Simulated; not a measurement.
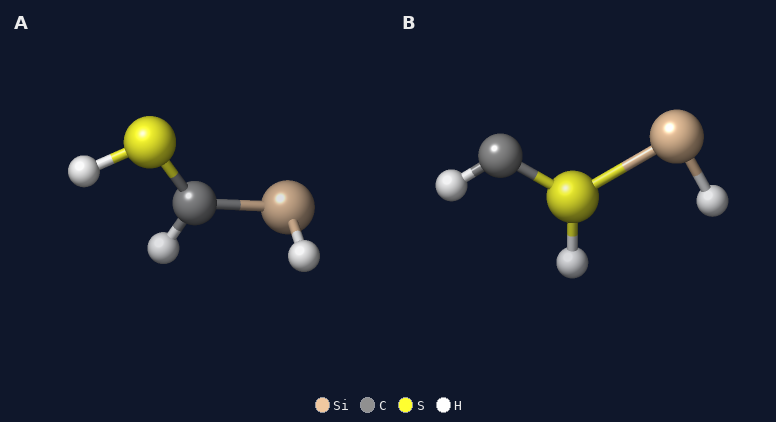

2 stationary structures of one formula. State: charge +1, singlet. Geometries: PBE0-D4/def2-TZVP. Electronic energies: r2SCAN-D4/def2-TZVPP, without zero-point energy. No frequency run is at hand to confirm each as a minimum.

**Which structure is the most stable?**

A is lowest (C1); B lies 2.584 eV above it (Cs).

Run times: of two timed runs behind this (r2SCAN-D4/def2-TZVPP), the shorter needed 2.1 s of wall time and the longer 2.3 s, on 2 threads of Intel Xeon Platinum 8559C. Shared hosts; development build.
